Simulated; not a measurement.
Nudged elastic band, with input and output: AlNH3O

The run: nudged elastic band of AlNH3O, multiplicity 2, SMILES [NH2][Al][OH]. Method and program: UKS B3LYP-D4/def2-TZVP.

It belongs to a series of runs on one base structure; here: band between the two ends. Figures and captions count atoms from 1; the log counts them from 0 in places.

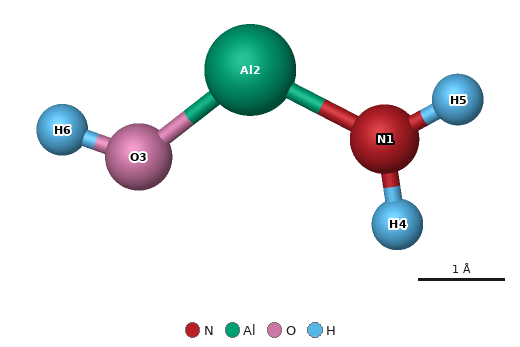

*The starting structure (ball-and-stick view, seen at an oblique angle; atoms are numbered from 1 in the order of the input). Sticks mark near contacts.*

### The input
```yaml
crystal:
  periodic: [false, false, false]
  atoms:
    - { symbol: "N", position_ang: [-0.919969, 0.238679, -0.772401] }
    - { symbol: Al, position_ang: [0.639756, 0.570474, 0.005525] }
    - { symbol: O, position_ang: [1.172467, -0.596094, 1.137904] }
    - { symbol: H, position_ang: [-1.484186, -0.577222, -0.582512] }
    - { symbol: H, position_ang: [-1.361542, 0.82927, -1.458403] }
    - { symbol: H, position_ang: [1.995474, -0.529207, 1.623687] }
magnetization:
  spin_polarized: true
  initial_magnetization: 1
basis:
  gaussian: { orbitals: def2-TZVP }
hamiltonian:
  xc: b3lyp
  dispersion: d4
neb:
  order_check: false
  images: 9
  f_tol: 0.05
  max_iterations: 60
  spring: { min: 2.0, max: 10.0 }
  final_atoms:
    - { symbol: "N", position_ang: [-0.99163218, 0.08267551, -0.71386191] }
    - { symbol: Al, position_ang: [0.04110068, -0.71399521, 0.48867775] }
    - { symbol: O, position_ang: [1.49262296, 0.10315193, 0.87797017] }
    - { symbol: H, position_ang: [-1.87548819, -0.26646525, -1.04693588] }
    - { symbol: H, position_ang: [-0.76007587, 0.95983006, -1.15758397] }
    - { symbol: H, position_ang: [2.13547259, -0.22929704, 1.50553383] }
  initial_path:
    images:
      - { positions_ang: [[-0.919969, 0.238679, -0.772401], [0.639756, 0.570474, 0.005525], [1.172467, -0.596094, 1.137904], [-1.484186, -0.577222, -0.582512], [-1.361542, 0.82927, -1.458403], [1.995474, -0.529207, 1.623687]] }
      - { positions_ang: [[-0.93248533, 0.22350211, -0.77228624], [0.66549546, 0.38822888, -0.08634927], [1.19504389, -0.61321827, 1.15980764], [-1.49537775, -0.59130498, -0.66616189], [-1.31674923, 0.91144013, -1.2995538], [1.92607296, -0.38274786, 1.61834356]] }
      - { positions_ang: [[-0.94500167, 0.20832523, -0.77217147], [0.69123493, 0.20598376, -0.17822355], [1.21762078, -0.63034255, 1.18171129], [-1.5065695, -0.60538797, -0.74981178], [-1.27195647, 0.99361026, -1.1407046], [1.85667192, -0.23628872, 1.61300011]] }
      - { positions_ang: [[-0.957518, 0.19314834, -0.77205671], [0.71697439, 0.02373863, -0.27009782], [1.24019767, -0.64746682, 1.20361493], [-1.51776125, -0.61947095, -0.83346167], [-1.2271637, 1.07578039, -0.9818554], [1.78727089, -0.08982959, 1.60765667]] }
      - { positions_ang: [[-0.97003434, 0.17797146, -0.77194195], [0.74271385, -0.15850649, -0.36197209], [1.26277457, -0.6645911, 1.22551857], [-1.52895299, -0.63355394, -0.91711156], [-1.18237093, 1.15795052, -0.82300619], [1.71786985, 0.05662955, 1.60231322]] }
      - { positions_ang: [[-0.98255067, 0.16279457, -0.77182718], [0.76845332, -0.34075161, -0.45384637], [1.28535146, -0.68171537, 1.24742222], [-1.54014474, -0.64763692, -1.00076145], [-1.13757817, 1.24012065, -0.66415699], [1.64846881, 0.20308869, 1.59696978]] }
      - { positions_ang: [[-0.98436697, 0.14677076, -0.76023413], [0.62298279, -0.41540033, -0.26534154], [1.32680576, -0.52474191, 1.17353181], [-1.60721343, -0.57140259, -1.00999634], [-1.06207771, 1.18406253, -0.76284239], [1.74586957, 0.11661154, 1.57868259]] }
      - { positions_ang: [[-0.98618327, 0.13074694, -0.74864107], [0.47751226, -0.49004905, -0.07683672], [1.36826006, -0.36776845, 1.0996414], [-1.67428212, -0.49516825, -1.01923122], [-0.98657725, 1.12800441, -0.86152778], [1.84327032, 0.0301344, 1.5603954]] }
      - { positions_ang: [[-0.98799958, 0.11472313, -0.73704802], [0.33204174, -0.56469777, 0.11166811], [1.40971436, -0.21079499, 1.02575099], [-1.74135081, -0.41893392, -1.02846611], [-0.91107679, 1.07194629, -0.96021318], [1.94067108, -0.05634275, 1.54210821]] }
      - { positions_ang: [[-0.98981588, 0.09869932, -0.72545496], [0.18657121, -0.63934649, 0.30017293], [1.45116866, -0.05382153, 0.95186058], [-1.8084195, -0.34269958, -1.03770099], [-0.83557633, 1.01588818, -1.05889857], [2.03807184, -0.14281989, 1.52382102]] }
      - { positions_ang: [[-0.99163218, 0.08267551, -0.71386191], [0.04110068, -0.71399521, 0.48867775], [1.49262296, 0.10315193, 0.87797017], [-1.87548819, -0.26646525, -1.04693588], [-0.76007587, 0.95983006, -1.15758397], [2.13547259, -0.22929704, 1.50553383]] }
```

Run on 2 threads of AMD EPYC (Zen 5), 16 GiB of memory available, shared host.

Launch command:
```bash
dft run input.yaml --threads 2 --pin off --max-ram 3072MiB --backend cpu --events-out ev --progress --plain --runs-dir out
```

### The program's output
```
Engine: dft, x86_64-unknown-linux-gnu
Functional definition: B3LYP
  parameter a0 = 0.2
  parameter ax = 0.72
  parameter ac = 0.81
  exchange = (1 - a0 - ax)*slater_x + ax*b88_x + a0*exact_x
  correlation = (1 - ac)*vwn_rpa_c + ac*lyp_c
697 factors; their error is unknown
mean field evaluation 1: about -10171.5340 eV, gradient 6.5e1 eV
mean field evaluation 2: about -10109.9581 eV, gradient 1.2e2 eV
mean field evaluation 4: about -10186.5006 eV, gradient 7.1e0 eV
mean field evaluation 8: about -10186.7036 eV, gradient 1.8e-1 eV
mean field evaluation 16: about -10186.7038 eV, gradient 5.3e-5 eV
mean field -10186.70376733 eV, -374.3544586536 hartree, gradient 5.3e-5 eV, S^2 0.751515; 0 other end points of the search recorded, 0 dependent functions left out
the calculation of the forces begins
reference -10186.70398447 eV, -374.3544666333 hartree; 16, 15 occupied and 101, 102 virtual orbitals, 697 factors
697 factors; their error is unknown
mean field evaluation 32: about -10186.7036 eV, gradient 5.3e-5 eV
mean field -10186.70363818 eV, -374.3544539075 hartree, gradient 5.3e-5 eV, S^2 0.751513; 0 other end points of the search recorded, 0 dependent functions left out
[... from here on the field's lines of each further geometry are left out, up to the last ...]
NEB iter   1: max|band force component| = 1.475e1 eV/Å  barrier→ = 3.2446 eV  barrier← = 3.2445 eV  Δτ_max = 0.1980 Å  (317 SCF iters)
NEB iter   2: max|band force component| = 3.705e0 eV/Å  barrier→ = 0.7462 eV  barrier← = 0.7461 eV  Δτ_max = 0.2000 Å  (314 SCF iters)
NEB iter   3: max|band force component| = 1.940e0 eV/Å  barrier→ = 0.4611 eV  barrier← = 0.4610 eV  Δτ_max = 0.1920 Å  (303 SCF iters)
NEB iter   4: max|band force component| = 7.407e-1 eV/Å  barrier→ = 0.3761 eV  barrier← = 0.3761 eV  Δτ_max = 0.1911 Å  (313 SCF iters)
NEB iter   5: max|band force component| = 9.246e-1 eV/Å  barrier→ = 0.2832 eV  barrier← = 0.2831 eV  Δτ_max = 0.0985 Å  (311 SCF iters)
NEB iter   6: max|band force component| = 5.958e-1 eV/Å  barrier→ = 0.2525 eV  barrier← = 0.2525 eV  Δτ_max = 0.1014 Å  (288 SCF iters)
NEB iter   7: max|band force component| = 1.395e0 eV/Å  barrier→ = 0.2399 eV  barrier← = 0.2398 eV  Δτ_max = 0.0499 Å  (295 SCF iters)
NEB iter   8: max|band force component| = 3.039e-1 eV/Å  barrier→ = 0.2351 eV  barrier← = 0.2350 eV  CI = image 4  Δτ_max = 0.0994 Å  (290 SCF iters)
NEB iter   9: max|band force component| = 3.301e-1 eV/Å  barrier→ = 0.2408 eV  barrier← = 0.2408 eV  CI = image 4  Δτ_max = 0.1896 Å  (288 SCF iters)
NEB iter  10: max|band force component| = 1.010e0 eV/Å  barrier→ = 0.2408 eV  barrier← = 0.2408 eV  CI = image 4  Δτ_max = 0.0966 Å  (305 SCF iters)
NEB iter  11: max|band force component| = 9.193e-1 eV/Å  barrier→ = 0.2407 eV  barrier← = 0.2407 eV  CI = image 4  Δτ_max = 0.0469 Å  (291 SCF iters)
NEB iter  12: max|band force component| = 9.004e-1 eV/Å  barrier→ = 0.2407 eV  barrier← = 0.2407 eV  CI = image 4  Δτ_max = 0.2000 Å  (255 SCF iters)
NEB iter  13: max|band force component| = 7.639e-1 eV/Å  barrier→ = 0.2407 eV  barrier← = 0.2407 eV  CI = image 4  Δτ_max = 0.1961 Å  (256 SCF iters)
NEB iter  14: max|band force component| = 5.259e-1 eV/Å  barrier→ = 0.2407 eV  barrier← = 0.2407 eV  CI = image 4  Δτ_max = 0.1920 Å  (250 SCF iters)
NEB iter  15: max|band force component| = 1.569e-1 eV/Å  barrier→ = 0.2407 eV  barrier← = 0.2407 eV  CI = image 4  Δτ_max = 0.0603 Å  (245 SCF iters)
NEB iter  16: max|band force component| = 4.298e-1 eV/Å  barrier→ = 0.2407 eV  barrier← = 0.2407 eV  CI = image 4  Δτ_max = 0.0309 Å  (223 SCF iters)
NEB iter  17: max|band force component| = 1.196e-1 eV/Å  barrier→ = 0.2407 eV  barrier← = 0.2407 eV  CI = image 4  Δτ_max = 0.0218 Å  (220 SCF iters)
the calculation of the forces begins
reference -10186.65576731 eV, -374.3526946853 hartree; 16, 15 occupied and 101, 102 virtual orbitals, 697 factors
697 factors; their error is unknown
mean field -10186.46497292 eV, -374.3456831208 hartree, gradient 2.0e-5 eV, S^2 0.752426; 1 other end points of the search recorded, 0 dependent functions left out
the calculation of the forces begins
reference -10186.46519487 eV, -374.3456912775 hartree; 16, 15 occupied and 101, 102 virtual orbitals, 697 factors
NEB iter  18: max|band force component| = 1.489e-2 eV/Å  barrier→ = 0.2407 eV  barrier← = 0.2407 eV  CI = image 4  Δτ_max = 0.0000 Å  (481 SCF iters)
```

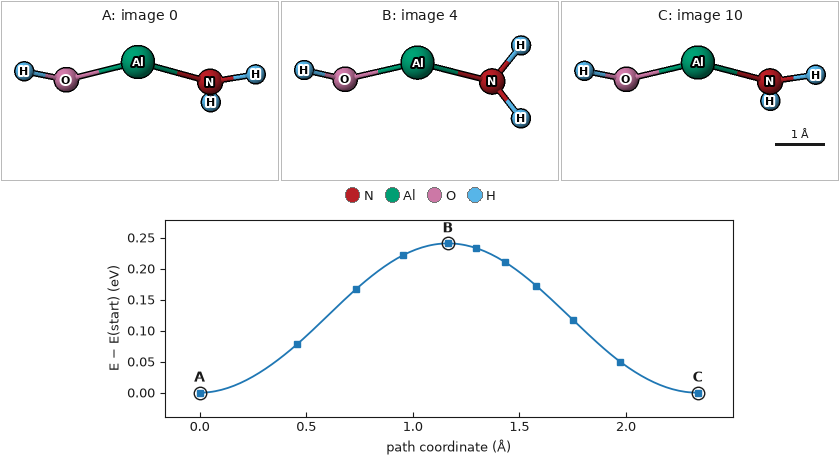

*Images of the last band (counted from 0; ball-and-stick, seen at a tilt) above the energy along the path; the line is a cubic interpolation that uses the forces.*

The highest image is number 4, 0.241 eV above the start and 0.241 eV above the end (the climbing image); start and end have the same energy. The path is 2.34 Å long. The band converged in 18 iterations.

```
Total energy: -10186.60087430 eV, -374.3506774044 hartree
Atom 0 at    -1.029391     0.143096    -0.655810 Å, force     0.000020    -0.000011    -0.000011 eV/Å
Atom 1 at     0.721179    -0.011673    -0.265016 Å, force    -0.000020     0.000004     0.000003 eV/Å
Atom 2 at     1.177201    -0.279415     1.362014 Å, force     0.000005     0.000001    -0.000008 eV/Å
Atom 3 at    -1.507342    -0.583673    -1.172678 Å, force    -0.000004     0.000008     0.000008 eV/Å
Atom 4 at    -1.418088     1.035757    -0.931226 Å, force     0.000002    -0.000002     0.000004 eV/Å
Atom 5 at     2.098441    -0.368193     1.616515 Å, force    -0.000003    -0.000000     0.000004 eV/Å
Dipole moment:     0.118556     0.038322    -0.300922 e Å
this run last wrote the band of iteration 18 to [file]
```

### The last band as extended XYZ (Å, eV, eV/Å)
```
6
Properties=species:S:1:pos:R:3:forces:R:3 image=0 energy=-10186.84138
N    -0.9200    0.2387   -0.7724    0.0012  -0.0005   0.0002
Al    0.6398    0.5705    0.0055    0.0009   0.0000   0.0004
O     1.1725   -0.5961    1.1379    0.0011  -0.0004   0.0017
H    -1.4842   -0.5772   -0.5825   -0.0002   0.0033  -0.0024
H    -1.3615    0.8293   -1.4584   -0.0011  -0.0030   0.0020
H     1.9955   -0.5292    1.6237   -0.0018   0.0005  -0.0019
6
Properties=species:S:1:pos:R:3:forces:R:3 image=1 energy=-10186.76360
N    -0.9655    0.2057   -0.7437    0.0325   0.0156  -0.0459
Al    0.6935    0.3557   -0.1179   -0.0299   0.1717   0.0866
O     1.1666   -0.5060    1.2822    0.0070  -0.0986  -0.0609
H    -1.5432   -0.6196   -0.8079    0.0087  -0.0018   0.1439
H    -1.3698    0.9545   -1.2853   -0.0037  -0.0517  -0.1184
H     2.0605   -0.4544    1.6265   -0.0146  -0.0352  -0.0053
6
Properties=species:S:1:pos:R:3:forces:R:3 image=2 energy=-10186.67458
N    -0.9975    0.1894   -0.6991    0.0247   0.0227  -0.0372
Al    0.7170    0.2168   -0.1904   -0.0122   0.1846   0.0665
O     1.1655   -0.4262    1.3298    0.0024  -0.1120  -0.0395
H    -1.5390   -0.6244   -0.9539   -0.0048  -0.0264   0.1391
H    -1.3826    1.0028   -1.1577   -0.0038  -0.0365  -0.1242
H     2.0786   -0.4225    1.6251   -0.0064  -0.0324  -0.0047
6
Properties=species:S:1:pos:R:3:forces:R:3 image=3 energy=-10186.61939
N    -1.0189    0.1681   -0.6680    0.0066   0.0161  -0.0078
Al    0.7239    0.1024   -0.2361    0.0024   0.1111   0.0243
O     1.1701   -0.3544    1.3509   -0.0022  -0.0680  -0.0136
H    -1.5228   -0.6105   -1.0710   -0.0041  -0.0264   0.0758
H    -1.4006    1.0267   -1.0420   -0.0011  -0.0137  -0.0759
H     2.0904   -0.3965    1.6200   -0.0016  -0.0190  -0.0027
6
Properties=species:S:1:pos:R:3:forces:R:3 image=4 energy=-10186.60065
N    -1.0294    0.1431   -0.6558    0.0000   0.0000   0.0000
Al    0.7212   -0.0117   -0.2650    0.0000   0.0000   0.0000
O     1.1772   -0.2794    1.3620    0.0000   0.0000   0.0000
H    -1.5073   -0.5837   -1.1727    0.0000   0.0000   0.0000
H    -1.4181    1.0358   -0.9312    0.0000   0.0000   0.0000
H     2.0984   -0.3682    1.6165    0.0000   0.0000   0.0000
6
Properties=species:S:1:pos:R:3:forces:R:3 image=5 energy=-10186.60821
N    -1.0294    0.1264   -0.6603    0.0021  -0.0097  -0.0058
Al    0.7151   -0.0811   -0.2739   -0.0056  -0.0728  -0.0077
O     1.1843   -0.2319    1.3644    0.0033   0.0444   0.0048
H    -1.4969   -0.5622   -1.2352    0.0009   0.0221  -0.0452
H    -1.4350    1.0325   -0.8548   -0.0008   0.0036   0.0517
H     2.1039   -0.3478    1.6136    0.0001   0.0125   0.0022
6
Properties=species:S:1:pos:R:3:forces:R:3 image=6 energy=-10186.63084
N    -1.0282    0.1324   -0.6630    0.0086  -0.0180  -0.0206
Al    0.6793   -0.2569   -0.2693   -0.0303  -0.1361   0.0156
O     1.2127   -0.1290    1.3511    0.0160   0.0834  -0.0084
H    -1.5731   -0.5383   -1.1879    0.0028   0.0358  -0.0868
H    -1.3659    1.0614   -0.8753    0.0008   0.0113   0.0997
H     2.1172   -0.3338    1.5982    0.0020   0.0237   0.0005
6
Properties=species:S:1:pos:R:3:forces:R:3 image=7 energy=-10186.66914
N    -1.0190    0.1438   -0.6781    0.0158  -0.0303  -0.0386
Al    0.6060   -0.4439   -0.2130   -0.0704  -0.1659   0.0637
O     1.2536   -0.0297    1.3152    0.0364   0.1033  -0.0376
H    -1.6531   -0.4938   -1.1385    0.0068   0.0386  -0.1198
H    -1.2670    1.0924   -0.9220    0.0063   0.0228   0.1366
H     2.1216   -0.3328    1.5901    0.0051   0.0316  -0.0043
6
Properties=species:S:1:pos:R:3:forces:R:3 image=8 energy=-10186.72371
N    -1.0067    0.1452   -0.7001    0.0183  -0.0328  -0.0480
Al    0.4863   -0.6152   -0.0899   -0.1114  -0.1513   0.1028
O     1.3164    0.0647    1.2417    0.0605   0.0917  -0.0631
H    -1.7342   -0.4361   -1.0894    0.0120   0.0272  -0.1344
H    -1.1454    1.1034   -0.9867    0.0126   0.0277   0.1504
H     2.1256   -0.3261    1.5783    0.0080   0.0376  -0.0078
6
Properties=species:S:1:pos:R:3:forces:R:3 image=9 energy=-10186.79179
N    -0.9906    0.1262   -0.7288    0.0133  -0.0382  -0.0257
Al    0.2898   -0.7381    0.1505   -0.0976  -0.0525   0.1223
O     1.4093    0.1382    1.1029    0.0398   0.0259  -0.0863
H    -1.8215   -0.3556   -1.0359    0.0158   0.0015  -0.1101
H    -0.9703    1.0633   -1.1039    0.0228   0.0307   0.1178
H     2.1251   -0.2981    1.5690    0.0059   0.0326  -0.0180
6
Properties=species:S:1:pos:R:3:forces:R:3 image=10 energy=-10186.84131
N    -0.9916    0.0827   -0.7139    0.0061   0.0037   0.0018
Al    0.0411   -0.7140    0.4887   -0.0117  -0.0071  -0.0026
O     1.4926    0.1032    0.8780    0.0067  -0.0008   0.0012
H    -1.8755   -0.2665   -1.0469    0.0003  -0.0026   0.0015
H    -0.7601    0.9598   -1.1576   -0.0072   0.0045  -0.0067
H     2.1355   -0.2293    1.5055    0.0058   0.0023   0.0048
```

### Key numbers

| quantity | value |
| --- | --- |
| outcome | converged |
| highest image above the start | 0.241 eV |
| highest image above the end | 0.241 eV |
| wall time | 2.1 min (CPU time 4.1 min) |
| peak memory | 0.25 GiB |

### Remarks

Whether the highest image is a saddle point, and of what order, was not checked.
